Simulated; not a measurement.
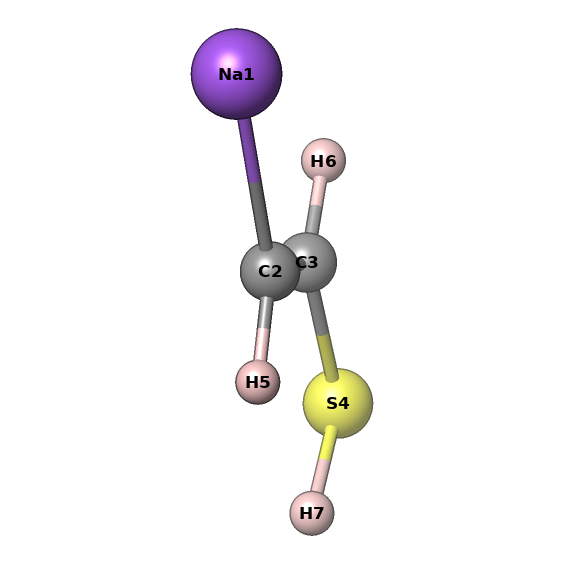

C3 lies behind C2. The molecule seen a little off the C2–C3 bond, C2 in front. Distant atoms are faded towards the background colour. The computed structure is the end point of a PBE0-D4/def2-TZVP optimisation. No frequency run is at hand to confirm it as a minimum.

What is the torsion angle Na1–C2–C3–S4? The sign is positive where the front bond must turn clockwise to cover the back bond.

Answer. 180°, antiperiplanar (anti).

The PBE0-D4/def2-TZVP run behind this (7 atoms in its input) took 24 s (wall time) on 2 threads of Arm Neoverse V2. The host was shared, and the program was a development build.
